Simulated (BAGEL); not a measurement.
**One shape, several levels: singlet C3HN**

Wanted: a comparison of 6 runs (HF/STO-3G, HF/3-21G, B3LYP/6-31G*, B3LYP/aug-cc-pVDZ, PBE0/aug-cc-pVDZ, RI-MP2/aug-cc-pVDZ) of singlet C3HN. 

The calculation is run with BAGEL 1.2.2.

9 further runs of the same task are left out: 8 that didn't finish, 1 set aside as unsound or not needed.

## (1) Starting point

C3HN has 5 atoms, charge 0, and is taken as a singlet. SMILES of the parent species: `[CH+]=[C]C#N`. The coordinates come from a GFN2-xTB relaxation. That shape belongs to the parent species and isn't relaxed for this state.

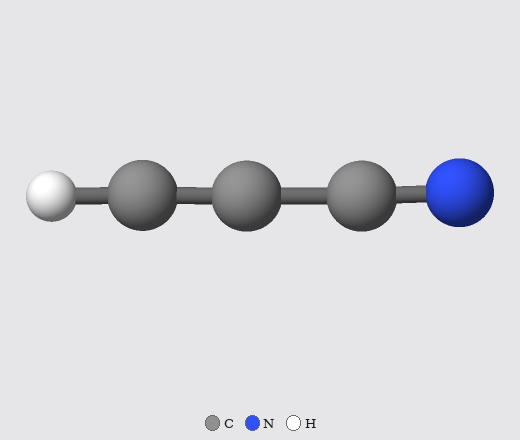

Viewed from a chosen angle; carbon grey, nitrogen blue, hydrogen white.

## (2) The energy at HF/STO-3G (density fitting with qzvpp-jkfit) (run 1)

job.json

```json
{ "bagel": [

{
  "title": "molecule",
  "basis": "sto-3g",
  "df_basis": "qzvpp-jkfit",
  "angstrom": true,
  "geometry": [
    { "atom": "C", "xyz": [   -0.469000,    1.146180,   -0.370260 ] },
    { "atom": "C", "xyz": [   -0.031310,    0.059150,   -0.012640 ] },
    { "atom": "C", "xyz": [    0.459660,   -1.141590,    0.375610 ] },
    { "atom": "N", "xyz": [    0.905610,   -2.157750,    0.678870 ] },
    { "atom": "H", "xyz": [   -0.864950,    2.094010,   -0.671570 ] }
  ]
},
{
  "title": "hf"
},
{
  "title": "print",
  "file": "orbitals.molden",
  "orbitals": true
}

]}
```

Started as:

```sh
$ BAGEL_NUM_THREADS=1 BAGEL job.json > job.out
```

Log:

```text
* using 1 threads per process

  ===============================================================
  ===============================================================

  *** Geometry ***

  { "atom" : "C", "xyz" : [     -0.886282,      2.165966,     -0.699690 ] },
  { "atom" : "C", "xyz" : [     -0.059167,      0.111777,     -0.023886 ] },
  { "atom" : "C", "xyz" : [      0.868632,     -2.157292,      0.709800 ] },
  { "atom" : "N", "xyz" : [      1.711355,     -4.077557,      1.282878 ] },
  { "atom" : "H", "xyz" : [     -1.634519,      3.957105,     -1.269083 ] },

  Number of auxiliary basis functions:      320

  Since a DF basis is specified, we compute 2- and 3-index integrals:
    o Being stored without compression. Storage requirement is 0.001 GB

  Number of basis functions:       21
  Number of electrons      :       26

    * METHOD: MOLECULE                             0.06

  *** RHF ***

  === Nuclear Repulsion ===
    77.1497088782

      * DIIS with orbital gradients will be used.

  === RHF iteration (sto-3g) ===
      0       -166.27725988          0.03244096           0.00
      1       -166.32110320          0.02935470           0.00
      2       -166.40033917          0.00246263           0.00
      3       -166.40152522          0.00165035           0.00
      4       -166.40183341          0.00020876           0.00
      5       -166.40184544          0.00004373           0.00
      6       -166.40184615          0.00000593           0.00
      7       -166.40184616          0.00000135           0.00
      8       -166.40184616          0.00000045           0.00
      9       -166.40184616          0.00000018           0.00
     10       -166.40184616          0.00000009           0.00
     11       -166.40184616          0.00000006           0.00
     12       -166.40184616          0.00000003           0.00
     13       -166.40184616          0.00000002           0.00
     14       -166.40184616          0.00000000           0.00
    * SCF iteration converged.

    * Permanent dipole moment:
           (    0.472238,    -1.114382,     0.347027) a.u.

    * METHOD: HF                                   0.10

    * METHOD: PRINT                                0.00

  ===============================================================
```

Run time: 0.32 s. Hardware: 1 thread of Arm Neoverse V2, shared host.

## (3) The energy at HF/3-21G (density fitting with qzvpp-jkfit) (run 2)

hf.json

```json
{ "bagel" : [

{
  "title" : "molecule",
  "basis" : "3-21g",
  "df_basis" : "qzvpp-jkfit",
  "angstrom" : true,
  "geometry" : [
    { "atom" : "C", "xyz" : [   -0.469000,    1.146180,   -0.370260 ] },
    { "atom" : "C", "xyz" : [   -0.031310,    0.059150,   -0.012640 ] },
    { "atom" : "C", "xyz" : [    0.459660,   -1.141590,    0.375610 ] },
    { "atom" : "N", "xyz" : [    0.905610,   -2.157750,    0.678870 ] },
    { "atom" : "H", "xyz" : [   -0.864950,    2.094010,   -0.671570 ] }
  ]
},
{
  "title" : "hf"
},
{
  "title" : "print",
  "file" : "orbitals.molden",
  "orbitals" : true
}

]}
```

Started as:

```sh
$ BAGEL_NUM_THREADS=1 BAGEL hf.json > hf.out
```

Log:

```text
* using 1 threads per process

  ===============================================================
  ===============================================================

  *** Geometry ***

  { "atom" : "C", "xyz" : [     -0.886282,      2.165966,     -0.699690 ] },
  { "atom" : "C", "xyz" : [     -0.059167,      0.111777,     -0.023886 ] },
  { "atom" : "C", "xyz" : [      0.868632,     -2.157292,      0.709800 ] },
  { "atom" : "N", "xyz" : [      1.711355,     -4.077557,      1.282878 ] },
  { "atom" : "H", "xyz" : [     -1.634519,      3.957105,     -1.269083 ] },

  Number of auxiliary basis functions:      320

  Since a DF basis is specified, we compute 2- and 3-index integrals:
    o Being stored without compression. Storage requirement is 0.004 GB

  Number of basis functions:       38
  Number of electrons      :       26

    * METHOD: MOLECULE                             0.06

  *** RHF ***

  === Nuclear Repulsion ===
    77.1497088782

      * DIIS with orbital gradients will be used.

  === RHF iteration (3-21g) ===
      0       -167.48218089          0.03058403           0.01
      1       -167.53193322          0.02804670           0.01
      2       -167.60741729          0.00325505           0.01
      3       -167.60937119          0.00159419           0.01
      4       -167.60965808          0.00032696           0.01
      5       -167.60968166          0.00008719           0.01
      6       -167.60968372          0.00002598           0.01
      7       -167.60968387          0.00000461           0.01
      8       -167.60968388          0.00000261           0.01
      9       -167.60968388          0.00000102           0.01
     10       -167.60968388          0.00000032           0.01
     11       -167.60968388          0.00000012           0.01
     12       -167.60968388          0.00000006           0.01
     13       -167.60968388          0.00000003           0.01
     14       -167.60968388          0.00000002           0.01
     15       -167.60968388          0.00000001           0.01
    * SCF iteration converged.

    * Permanent dipole moment:
           (    0.579872,    -1.375089,     0.430927) a.u.

    * METHOD: HF                                   0.21

    * METHOD: PRINT                                0.00

  ===============================================================
```

It took 0.44 s on 1 thread of Arm Neoverse V2, shared host.

Runs 3 to 5 aren't shown in full; the table further down has their settings and results.

## (4) The energy at RI-MP2/aug-cc-pVDZ (density fitting with qzvpp-jkfit) (run 6)

calc.json

```json
{ "bagel" : [

{
  "title" : "molecule",
  "basis" : "aug-cc-pvdz.json",
  "df_basis" : "qzvpp-jkfit",
  "angstrom" : "true",
  "geometry" : [
    { "atom" : "C", "xyz" : [      -0.469000,       1.146180,      -0.370260 ] },
    { "atom" : "C", "xyz" : [      -0.031310,       0.059150,      -0.012640 ] },
    { "atom" : "C", "xyz" : [       0.459660,      -1.141590,       0.375610 ] },
    { "atom" : "N", "xyz" : [       0.905610,      -2.157750,       0.678870 ] },
    { "atom" : "H", "xyz" : [      -0.864950,       2.094010,      -0.671570 ] }
  ]
},

{ "title" : "hf" },

{ "title" : "mp2", "ncore" : 4 }

]}
```

The basis set aug-cc-pVDZ is read from a file made from the Basis Set Exchange's data (not shown).

Started as:

```sh
$ BAGEL_NUM_THREADS=1 BAGEL calc.json > calc.out
```

Log:

```text
* using 1 threads per process

  ===============================================================
  ===============================================================

  *** Geometry ***

  { "atom" : "C", "xyz" : [     -0.886282,      2.165966,     -0.699690 ] },
  { "atom" : "C", "xyz" : [     -0.059167,      0.111777,     -0.023886 ] },
  { "atom" : "C", "xyz" : [      0.868632,     -2.157292,      0.709800 ] },
  { "atom" : "N", "xyz" : [      1.711355,     -4.077557,      1.282878 ] },
  { "atom" : "H", "xyz" : [     -1.634519,      3.957105,     -1.269083 ] },

  Number of auxiliary basis functions:      320

  Since a DF basis is specified, we compute 2- and 3-index integrals:
    o Being stored without compression. Storage requirement is 0.026 GB

  Number of basis functions:      101
  Number of electrons      :       26

    * METHOD: MOLECULE                             0.11

  *** RHF ***

  === Nuclear Repulsion ===
    77.1497088782

      * DIIS with orbital gradients will be used.

  === RHF iteration (aug-cc-pvdz.json) ===
      0       -168.32202345          0.01846116           0.03
      1       -168.42269305          0.01817963           0.03
      2       -168.55983894          0.00242787           0.03
      3       -168.56312121          0.00095154           0.03
      4       -168.56355753          0.00036583           0.03
      5       -168.56361756          0.00007538           0.03
      6       -168.56362267          0.00002034           0.03
      7       -168.56362316          0.00000527           0.03
      8       -168.56362318          0.00000146           0.03
      9       -168.56362318          0.00000071           0.03
     10       -168.56362318          0.00000040           0.03
     11       -168.56362318          0.00000013           0.03
     12       -168.56362318          0.00000007           0.03
     13       -168.56362318          0.00000004           0.03
     14       -168.56362318          0.00000002           0.03
     15       -168.56362318          0.00000001           0.03
    * SCF iteration converged.

    * Permanent dipole moment:
           (    0.617403,    -1.458224,     0.454787) a.u.

    * METHOD: HF                                   0.63

  *** RHF ***

  === Nuclear Repulsion ===
    77.1497088782

      * DIIS with orbital gradients will be used.

  === RHF iteration (aug-cc-pvdz.json) ===
      0       -168.56362318          0.00000001           0.03
    * SCF iteration converged.

    * Permanent dipole moment:
           (    0.617403,    -1.458224,     0.454787) a.u.

  === DF-MP2 calculation ===

    * freezing 4 orbitals
    * 3-index integral transformation done
    * assembly done

      MP2 correlation energy:   -0.5445658462      0.03

      MP2 total energy:       -169.1081890252

    * METHOD: MP2                                  0.11

  ===============================================================
```

Run time: 1 s. Hardware: 1 thread of Arm Neoverse V2, shared host; peak memory 0.092 GiB.

## (5) Overview of the runs

```
run                                                                 level  frozen core orbitals  energy (Eh)  dipole moment (D)  HOMO energy (eV)  LUMO energy (eV)  wall time
  1                          HF/STO-3G (density fitting with qzvpp-jkfit)                     –  -166.401846               3.20             -9.60              6.35     0.32 s
  2                           HF/3-21G (density fitting with qzvpp-jkfit)                     –  -167.609684               3.95            -11.42              2.70     0.44 s
  3  B3LYP/6-31G* (density fitting with qzvpp-jkfit, spherical functions)                     –  -169.566331               3.83             -8.35             -1.52      2.6 s
  4                  B3LYP/aug-cc-pVDZ (density fitting with qzvpp-jkfit)                     –  -169.592265               3.90             -8.72             -1.99      5.4 s
  5                   PBE0/aug-cc-pVDZ (density fitting with qzvpp-jkfit)                     –  -169.382879               3.90             -8.96             -1.76      5.1 s
  6                 RI-MP2/aug-cc-pVDZ (density fitting with qzvpp-jkfit)                     4  -169.108189                  –                 –                 –        1 s
```

## (6) Outcome

| quantity | value |
| --- | --- |
| run 6: total energy | -169.10819 Eh |
| run 6: correlation energy (4 core orbitals frozen) | -544.6 mEh |

What this shows: Over runs 1, 2, 3, 4, 5 the dipole moment (its size) runs from 3.20 D (HF/STO-3G) to 3.95 D (HF/3-21G). Over runs 1, 2, 3, 4, 5 the HOMO–LUMO gap runs from 6.73 eV (B3LYP/aug-cc-pVDZ) to 15.95 eV (HF/STO-3G). The two ends differ in method and basis. Totals of different functionals can't be ranked against each other. In run 1 the basis is minimal, so the values are rough. All runs together took 15 s, the longest 5.4 s.
